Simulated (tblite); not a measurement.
# Run report: C5H7FSi, saddle-point search

The run: saddle-point search of C5H7FSi, SMILES FC1=C[C@H]([SiH3])C=C1. Method and program: GFN2-xTB saddle search (eigenvector following) and harmonic vibrations, gas phase (tblite 0.8.0).

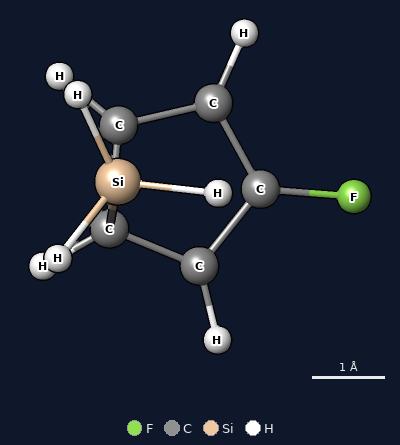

*The structure as given in the input (ball-and-stick view, seen at a tilt).*

Bond lengths as drawn: C–C 1.38 to 1.45 Å, C–F 1.35 Å, C–H 1.07 Å, C–Si 2.10 Å and H–Si 1.45 to 1.47 Å.

Key numbers

```json
{"quantity": "outcome", "value": "converged"}
{"quantity": "total energy", "value": "−562.8758 eV"}
{"quantity": "point group", "value": "Cs"}
{"quantity": "hardware", "value": "1 CPU thread, shared host"}
{"quantity": "wall time", "value": "2.8 s"}
{"quantity": "peak memory", "value": "0.19 GiB"}
```

Input
```
{"job": {"xc": "GFN2-xTB", "basis": "xTB", "kind": "saddle"}, "charge": 0, "multiplicity": 1}
F      2.297200     0.325181     1.844374
C      1.253531     0.475185     1.003495
C     -0.070804     0.552896     1.409557
C     -0.852904     0.662833     0.250917
Si    -0.863296    -1.236510    -0.702872
C      0.053181     0.647034    -0.887140
C      1.360967     0.547367    -0.373235
H     -0.426122     0.520279     2.421817
H     -1.859412     1.037458     0.221435
H     -2.238686    -1.550370    -0.291325
H      0.115591    -2.003307     0.044699
H     -0.852182    -1.534402    -2.140826
H     -0.187436     1.040153    -1.858210
H      2.270371     0.516204    -0.942686
```

The first line tells a small driver script what to run in tblite; the rest is the geometry in Å.

Launched with:
```bash
OMP_NUM_THREADS=1 python <driver script> task.json out
```

Output
```
step      E/eV     max force
  0    -562.87540   0.0377
  1    -562.87578   0.0119
  2    -562.87579   0.0000
lowest wavenumbers (cm-1): -268.2 141.4 180.0 310.4 372.2 435.0
```

Trajectory as extended XYZ (Å, eV, eV/Å), 3 frames, from step=0 to step=2
```
14
Properties=species:S:1:pos:R:3:forces:R:3 step=0 energy=-562.87540
F     2.2972    0.3252    1.8444   -0.0080   0.0020  -0.0120
C     1.2535    0.4752    1.0035    0.0250  -0.0040   0.0280
C    -0.0708    0.5529    1.4096   -0.0180   0.0040   0.0150
C    -0.8529    0.6628    0.2509    0.0000   0.0000   0.0010
Si   -0.8633   -1.2365   -0.7029    0.0030   0.0020  -0.0030
C     0.0532    0.6470   -0.8871   -0.0100   0.0010   0.0020
C     1.3610    0.5474   -0.3732    0.0150  -0.0020  -0.0310
H    -0.4261    0.5203    2.4218    0.0040   0.0080  -0.0070
H    -1.8594    1.0375    0.2214   -0.0020  -0.0040   0.0080
H    -2.2387   -1.5504   -0.2913    0.0010   0.0010  -0.0110
H     0.1156   -2.0033    0.0447   -0.0020   0.0000   0.0020
H    -0.8522   -1.5344   -2.1408    0.0080  -0.0040  -0.0020
H    -0.1874    1.0402   -1.8582   -0.0010   0.0030   0.0040
H     2.2704    0.5162   -0.9427   -0.0150  -0.0080   0.0060
14
Properties=species:S:1:pos:R:3:forces:R:3 step=1 energy=-562.87578
F     2.3044    0.3245    1.8350   -0.0010   0.0000  -0.0010
C     1.2560    0.4748    1.0008    0.0000  -0.0010   0.0010
C    -0.0655    0.5479    1.4106    0.0000   0.0010   0.0000
C    -0.8536    0.6538    0.2516   -0.0010   0.0020  -0.0010
Si   -0.8694   -1.2357   -0.6948   -0.0060  -0.0090  -0.0050
C     0.0524    0.6564   -0.8865   -0.0010   0.0020   0.0000
C     1.3588    0.5520   -0.3787    0.0000   0.0000   0.0000
H    -0.4189    0.5137    2.4231    0.0000   0.0000   0.0000
H    -1.8574    1.0369    0.2297    0.0020   0.0000   0.0000
H    -2.2571   -1.5450   -0.3229    0.0100   0.0020  -0.0030
H     0.0957   -2.0010    0.0723   -0.0030   0.0000  -0.0030
H    -0.8168   -1.5413   -2.1313   -0.0010   0.0020   0.0110
H    -0.1949    1.0416   -1.8588    0.0010   0.0000   0.0010
H     2.2664    0.5214   -0.9502    0.0000   0.0000   0.0000
14
Properties=species:S:1:pos:R:3:forces:R:3 step=2 energy=-562.87579
F     2.3042    0.3249    1.8353    0.0000   0.0000   0.0000
C     1.2559    0.4750    1.0010    0.0000   0.0000   0.0000
C    -0.0656    0.5481    1.4106    0.0000   0.0000   0.0000
C    -0.8535    0.6540    0.2515    0.0000   0.0000   0.0000
Si   -0.8694   -1.2360   -0.6950    0.0000   0.0000   0.0000
C     0.0525    0.6563   -0.8865    0.0000   0.0000   0.0000
C     1.3589    0.5520   -0.3785    0.0000   0.0000   0.0000
H    -0.4191    0.5141    2.4231    0.0000   0.0000   0.0000
H    -1.8574    1.0368    0.2296    0.0000   0.0000   0.0000
H    -2.2563   -1.5452   -0.3223    0.0000   0.0000   0.0000
H     0.0958   -2.0021    0.0710    0.0000   0.0000   0.0000
H    -0.8180   -1.5408   -2.1311    0.0000   0.0000   0.0000
H    -0.1946    1.0414   -1.8588    0.0000   0.0000   0.0000
H     2.2665    0.5214   -0.9499    0.0000   0.0000   0.0000
```

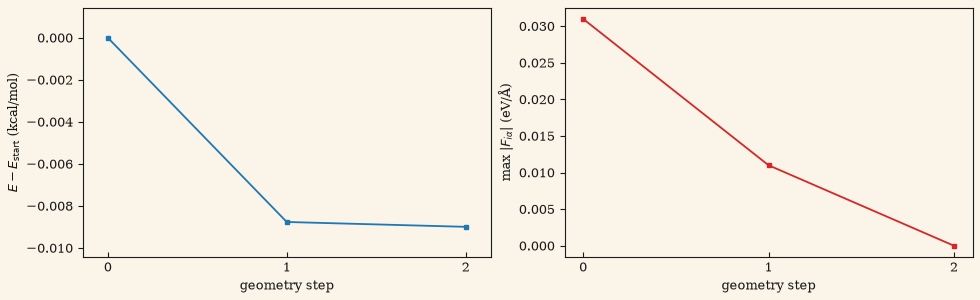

*Progress of the saddle-point search, step by step (steps are counted from 0).*

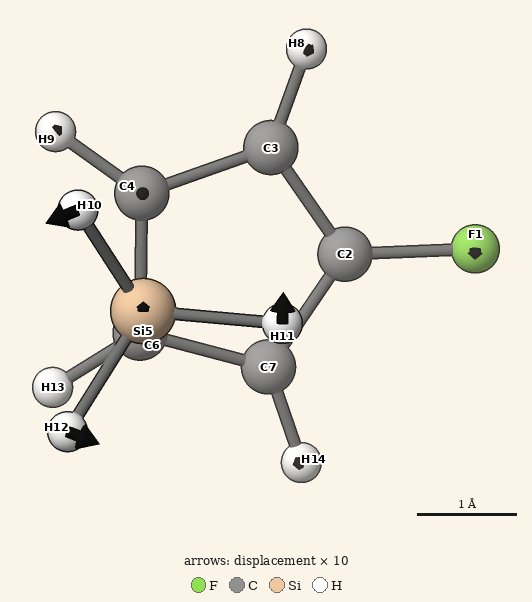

*The starting structure with the displacements as black arrows, magnified 10 times (ball-and-stick view, seen at a tilt). The two geometries are laid on each other by the best rigid fit.*

The largest moves after the best rigid fit, 0.036 Å, are those of H10 and H12. By element the largest moves are H 0.036 Å, F 0.011 Å, Si 0.010 Å, C 0.009 Å. Among the contacts that change: Si5–C6 2.103 → 2.114 Å. After 2 geometry steps the energy has fallen by 0.01 kcal/mol. The largest force component goes from 0.031 to under 0.0001 eV/Å. (Atoms are counted from 1 in the order of the input.)

Hardware used: one thread of Arm Neoverse N1. The machine was shared with other jobs.
